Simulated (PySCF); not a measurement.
NMR shielding calculation of Si3H8O2

- system: Si3H8O2
- method: GIAO PBE0/pcSseg-1 NMR shielding, non-relativistic, gas phase (PySCF 2.14.0)

The geometry comes from this level: GFN2-xTB, NEB image 0 of 0 to 8. It belongs to a series of runs on one base structure; here: NEB image 0 of 0 to 8. Figures and captions count atoms from 1; the log counts them from 0 in places.

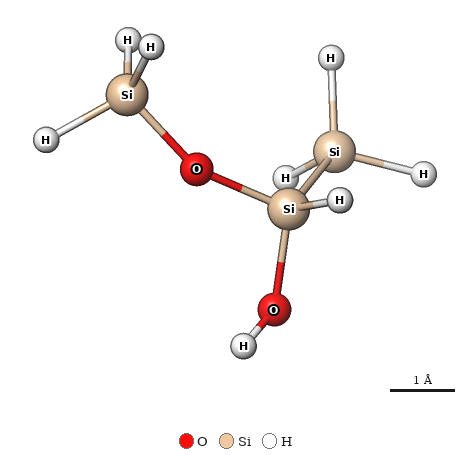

The structure as given in the input (ball-and-stick view, seen at a tilt). Bond lengths as drawn: H–O 0.95 Å, H–Si 1.46 to 1.47 Å, O–Si 1.61 to 1.63 Å and Si–Si 2.29 Å.

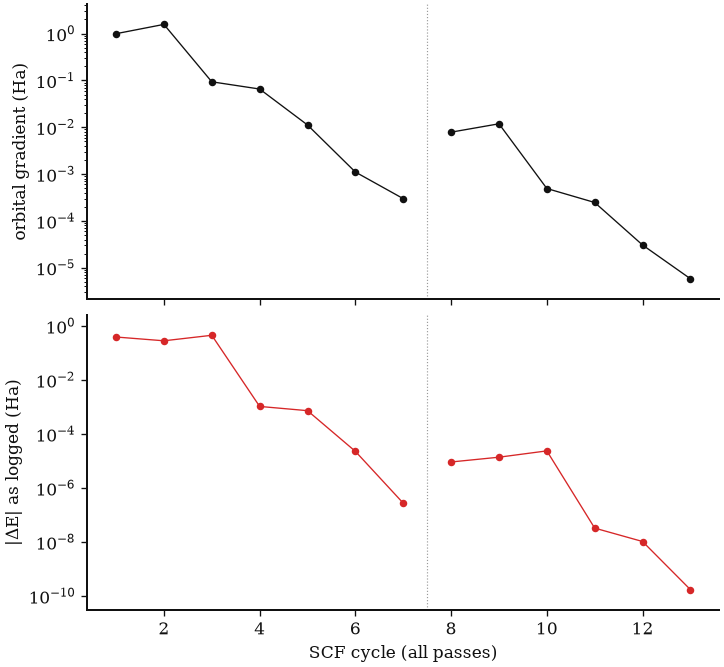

Convergence of the self-consistent field: orbital gradient and size of the energy change against the SCF cycle. The dotted line marks the change from a coarse to the final integration grid. The first 7 cycles use a coarse grid, the final grid takes over at cycle 8, and the field converges after 13 cycles in all.

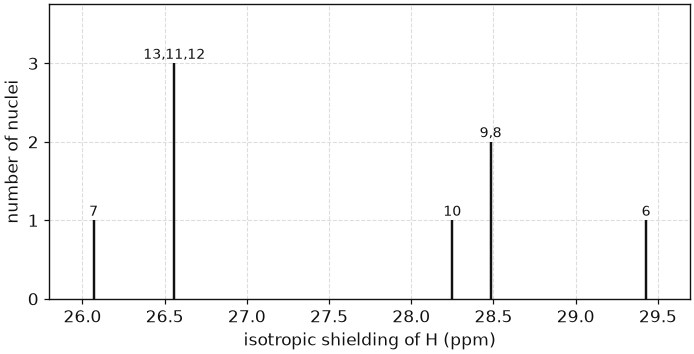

Isotropic shieldings of the hydrogen nuclei in this fixed geometry, labelled by atom number; shielding grows to the right, so chemical shift grows to the left. The least shielded is H7 (26.1 ppm), the most shielded H6 (29.4 ppm).

The input and output of the run follow.

## Input
```
{"job": {"kind": "nmr", "xc": "PBE0", "basis": "pcSseg-1", "pop": false}, "charge": 0, "multiplicity": 1}
O     -0.797500    -1.832100    -1.236600
Si    -0.369400    -0.287400    -0.969600
Si    -2.044400     0.558600     0.341800
O      1.063500    -0.299200    -0.184100
Si     2.207400     0.296200     0.785300
H     -0.183900    -2.473800    -1.587500
H     -0.025400     0.348300    -2.248000
H     -3.259900     0.813100    -0.441100
H     -1.677200     1.846100     0.951300
H     -2.452400    -0.302800     1.460600
H      1.553500     0.906700     1.942500
H      3.020600    -0.862900     1.146900
H      2.960600     1.289700     0.020800
```

The first line tells a small driver script what to run in PySCF; the rest is the geometry in Å.

Run as:
```bash
OMP_NUM_THREADS=1 python <driver script> task.json out
```

## What the program printed
```
coarse grid: 12008 points
cycle   1  E = -1023.0410530014  dE =  3.893e-01  |g| = 9.940e-01  |ddm| = 3.236e+00
cycle   2  E = -1022.7590471898  dE =  2.820e-01  |g| = 1.570e+00  |ddm| = 2.091e+00
cycle   3  E = -1023.2099657737  dE = -4.509e-01  |g| = 9.342e-02  |ddm| = 1.514e+00
cycle   4  E = -1023.2110117948  dE = -1.046e-03  |g| = 6.548e-02  |ddm| = 1.243e-01
cycle   5  E = -1023.2117405322  dE = -7.287e-04  |g| = 1.119e-02  |ddm| = 5.299e-02
cycle   6  E = -1023.2117632200  dE = -2.269e-05  |g| = 1.107e-03  |ddm| = 1.071e-02
cycle   7  E = -1023.2117634938  dE = -2.738e-07  |g| = 2.994e-04  |ddm| = 1.742e-03
final grid: 101176 points
cycle   8  E = -1023.2589934818  dE = -9.176e-06  |g| = 7.858e-03  |ddm| = 1.295e-02
cycle   9  E = -1023.2589796892  dE =  1.379e-05  |g| = 1.186e-02  |ddm| = 1.301e-02
cycle  10  E = -1023.2590033047  dE = -2.362e-05  |g| = 4.925e-04  |ddm| = 8.313e-03
cycle  11  E = -1023.2590033373  dE = -3.261e-08  |g| = 2.478e-04  |ddm| = 5.357e-04
cycle  12  E = -1023.2590033477  dE = -1.041e-08  |g| = 3.064e-05  |ddm| = 1.880e-04
cycle  13  E = -1023.2590033479  dE = -1.717e-10  |g| = 5.835e-06  |ddm| = 4.053e-05
converged SCF energy = -1023.2590033479

GIAO shielding tensors (ppm)
atom      isotropic    diamagn.    paramagn.     s11        s22        s33       span
  0 O      274.581     388.069    -113.487    226.695    275.617    321.431     94.736
  1 Si     364.248     879.036    -514.788    337.565    362.544    392.636     55.072
  2 Si     475.538     881.257    -405.719    461.258    477.034    488.322     27.064
  3 O      279.158     401.367    -122.209    213.057    274.466    349.950    136.893
  4 Si     395.064     880.139    -485.074    359.850    362.766    462.577    102.727
  5 H       29.428      30.923      -1.494     21.544     24.546     42.196     20.652
  6 H       26.068      29.529      -3.461     22.713     24.044     31.446      8.733
  7 H       28.496      28.957      -0.461     25.387     26.027     34.074      8.687
  8 H       28.469      30.327      -1.858     25.114     26.845     33.448      8.334
  9 H       28.250      29.870      -1.621     25.268     26.013     33.468      8.200
 10 H       26.555      30.381      -3.827     22.915     25.860     30.889      7.974
 11 H       26.569      29.198      -2.630     23.008     24.949     31.749      8.741
 12 H       26.552      29.240      -2.688     23.238     24.839     31.578      8.340
```

## Key numbers

```json
{"quantity": "outcome", "value": "converged"}
{"quantity": "total energy", "value": "−1023.259003 hartree"}
{"quantity": "HOMO", "value": "−8.01 eV"}
{"quantity": "LUMO", "value": "−0.18 eV"}
{"quantity": "dipole moment", "value": "1.33 D"}
{"quantity": "isotropic shielding, O", "value": "274.6 to 279.2 ppm"}
{"quantity": "isotropic shielding, Si", "value": "364.2 to 475.5 ppm"}
{"quantity": "isotropic shielding, H", "value": "26.1 to 29.4 ppm"}
{"quantity": "hardware", "value": "1 CPU thread, shared host"}
{"quantity": "wall time", "value": "33 s"}
{"quantity": "peak memory", "value": "0.71 GiB"}
```

Hardware used: one thread of Intel Xeon at 2.5 GHz. The machine was shared with other jobs.
